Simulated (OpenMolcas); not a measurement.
## A ladder of methods for GaSiH3F2 (SMILES [F][Ga]([F])[SiH3])

The species is GaSiH3F2 (7 atoms), meant as a singlet with charge 0. SMILES: `[F][Ga]([F])[SiH3]`. The shape is that of a PBE0-D4/def2-TZVP optimisation.

```xyz
7

F     0.3377   -1.7169    2.0420
Ga    0.7498   -0.8722    0.5660
F     2.3046   -1.4095   -0.0293
Si   -0.6361    0.7619   -0.4869
H     0.1912    1.5941   -1.3929
H    -1.2676    1.5996    0.5615
H    -1.6795    0.0431   -1.2604
```

Quantity: the HOMO–LUMO gap, in eV. The values are calculated.

| level | kind | program | value (eV) | CPU time |
| --- | --- | --- | --- | --- |
| HF/6-31G* (spherical functions) | Hartree–Fock | OpenMolcas | 13.03 | 13 s |
| SVWN5/6-31G* (spherical functions) | LDA | OpenMolcas | 5.28 | 23 s |
| M06-L/6-31G* (spherical functions) | meta-GGA | OpenMolcas | 5.83 | 32 s |
| r2SCAN/6-31G* (spherical functions) | meta-GGA | OpenMolcas | 5.84 | 33 s |
| M06-2X/6-31G* (spherical functions) | hybrid meta-GGA | OpenMolcas | 9.04 | 32 s |
| PBE0/6-31G* (spherical functions) | global hybrid | OpenMolcas | 7.42 | 26 s |
| B3LYP/6-31G* (Cartesian functions) | global hybrid | OpenMolcas | 6.95 | 31 s |
| B2PLYP/6-31G* (spherical functions) | double hybrid | OpenMolcas | 9.52 | 17 s |

All-electron rows without a relativistic Hamiltonian named are non-relativistic. The values span 5.28 to 13.03 eV. Orbital gaps aren't excitation energies, and those of double hybrids come from the SCF part alone; they tend to grow with the share of exact exchange. CPU times are rough (shared hosts): they show what a rung costs within a factor of a few.

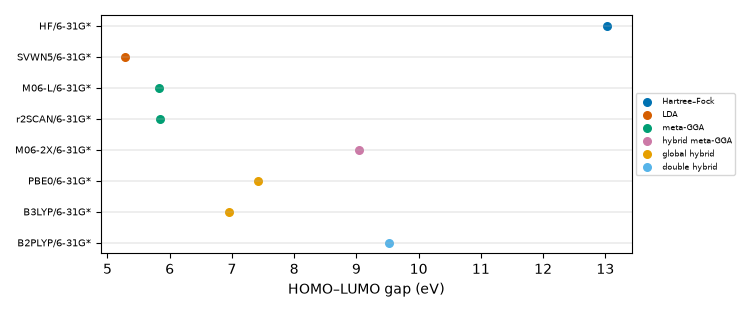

The values of the table, level by level.

Hardware for the timed runs behind this: one thread of AMD EPYC 7R43 (Zen 3). The machines were shared with other jobs.
